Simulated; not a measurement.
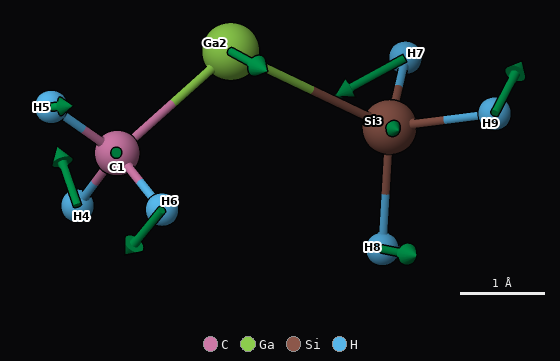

A relaxation of CH₆GaSi (multiplicity 2). The starting structure is drawn; green arrows show the displacements, 5 times their true length. The two geometries are superimposed by the best rigid fit.

Style: ball-and-stick. Shown at a tilt.

The start comes from PBE-D4/def2-SVP.

All numbers below come from an electronic-structure code, UKS PBE0-D4/def2-TZVP. Set-up: force threshold 0.005 eV/Å; at most 150 steps.

**What did the optimiser do to the structure, and how much energy did it gain?**

H7 moves most after the best rigid fit: 0.20 Å. By element the largest moves are H 0.20 Å, Ga 0.16 Å, Si 0.05 Å, C 0.02 Å. Some distances before and after: Ga2–Si3 2.475 → 2.454 Å, C1–Ga2 2.010 → 1.991 Å, Si3–H7 1.509 → 1.491 Å, C1–H4 1.111 → 1.094 Å. Over 15 geometry steps the energy falls by 2.70 kJ/mol. The largest force component goes from 0.48 to 0.0013 eV/Å. The forces were under the threshold at step 11 (counted from 0), but the run went on from there. The run took about 3 core-minutes on a shared host.

Hardware: 4 threads of Intel Xeon Platinum 8175M. The machine was shared, and the program was a development build.
